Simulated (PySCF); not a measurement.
# C4H4O2 (2(5H)-Furanone): TPSSh/cc-pVDZ

Aim: the vertical ionisation energy of C4H4O2 (2(5H)-Furanone) at TPSSh/cc-pVDZ, from 2 runs. Input form: a Python script.

Program for the calculation: PySCF 2.14.0.

## 1. The structure to begin with

The species is C4H4O2 (10 atoms), meant as a singlet with charge 0. As SMILES, `O=C1C=CCO1`. The shape is that of a GFN2-xTB optimisation.

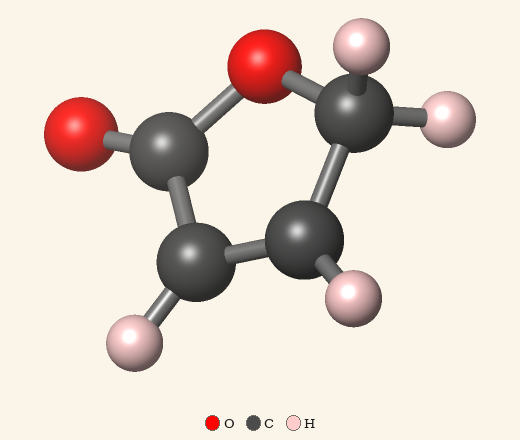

Viewed from a chosen angle; oxygen red, carbon dark grey, hydrogen pink.

## 2. A single-point energy at TPSSh/cc-pVDZ

geometry.xyz

```xyz
10

O     -2.240050    -1.171080     0.430040
C     -1.210290    -0.595090     0.231410
C      0.146340    -1.150060     0.010320
C      0.984040    -0.135380    -0.168910
C      0.219820     1.144630    -0.074260
O     -1.114050     0.758020     0.172630
H      0.341590    -2.203940     0.008790
H      2.041490    -0.154740    -0.354080
H      0.569690     1.781260     0.746620
H      0.261420     1.726380    -1.002560
```

run.py

```python
from pyscf import gto, dft

mol = gto.M(
    atom='geometry.xyz',
    verbose=3,
    basis='cc-pvdz',
    charge=0,
    max_memory=1860,
)

mf = dft.RKS(mol, xc='tpssh')
mf.grids.level = 2
mf.conv_tol = 1e-10
mf.kernel()
if not mf.converged:
    mf = mf.newton().run(mf.mo_coeff, mf.mo_occ)

e_tot = mf.e_tot
print('Final energy', e_tot)
```

Command:

```sh
$ OMP_NUM_THREADS=1 python run.py
```

Log:

```text
converged SCF energy = -305.30307112833
Final energy -305.3030711283295
```

It took 20 s on 1 thread of Arm Neoverse V2, shared host; peak memory 0.57 GiB.

## 3. The doublet cation at the same level

run.py

```python
from pyscf import gto, dft

mol = gto.Mole()
mol.atom = '''
O     -2.240050    -1.171080     0.430040
C     -1.210290    -0.595090     0.231410
C      0.146340    -1.150060     0.010320
C      0.984040    -0.135380    -0.168910
C      0.219820     1.144630    -0.074260
O     -1.114050     0.758020     0.172630
H      0.341590    -2.203940     0.008790
H      2.041490    -0.154740    -0.354080
H      0.569690     1.781260     0.746620
H      0.261420     1.726380    -1.002560
'''
mol.spin = 1
mol.charge = 1
mol.verbose = 3
mol.max_memory = 1860
mol.basis = 'cc-pvdz'
mol.build()

calc0 = dft.UKS(mol)
calc0.xc = 'tpssh'
calc0.conv_tol = 1e-10
calc0.grids.level = 2
calc0.kernel()
if not calc0.converged:
    calc0 = calc0.newton().run(calc0.mo_coeff, calc0.mo_occ)

e_tot = calc0.e_tot
print('E = %.10f Eh' % e_tot)
```

Command:

```sh
$ OMP_NUM_THREADS=1 python run.py
```

Log:

```text
WARN: HOMO -0.325459859722702 >= LUMO -0.325459859722705

converged SCF energy = -304.931942172997  <S^2> = 0.76436101  2S+1 = 2.0143098
E = -304.9319421730 Eh
```

It took 63 s on 1 thread of Arm Neoverse V2, shared host; peak memory 0.57 GiB.

## 4. Results

At TPSSh/cc-pVDZ:

| quantity | value |
| --- | --- |
| singlet C4H4O2: total energy | -305.30307 Eh |
| singlet C4H4O2: dipole moment | 4.60 D |
| singlet C4H4O2: HOMO energy | -6.75 eV |
| singlet C4H4O2: LUMO energy | -1.55 eV |
| singlet C4H4O2: HOMO–LUMO gap | 5.19 eV |
| doublet cation: total energy | -304.93194 Eh |
| doublet cation: HOMO energy (highest over α and β) | -13.81 eV |
| doublet cation: LUMO energy (lowest over α and β) | -12.86 eV |
| doublet cation: ⟨S²⟩ | 0.764 |
| vertical ionisation energy (to the doublet cation) | 10.099 eV |

In words: The vertical ionisation energy comes to 10.10 eV (974 kJ/mol). The negative HOMO energy of the first species, 6.75 eV, lies 3.35 eV below that difference.
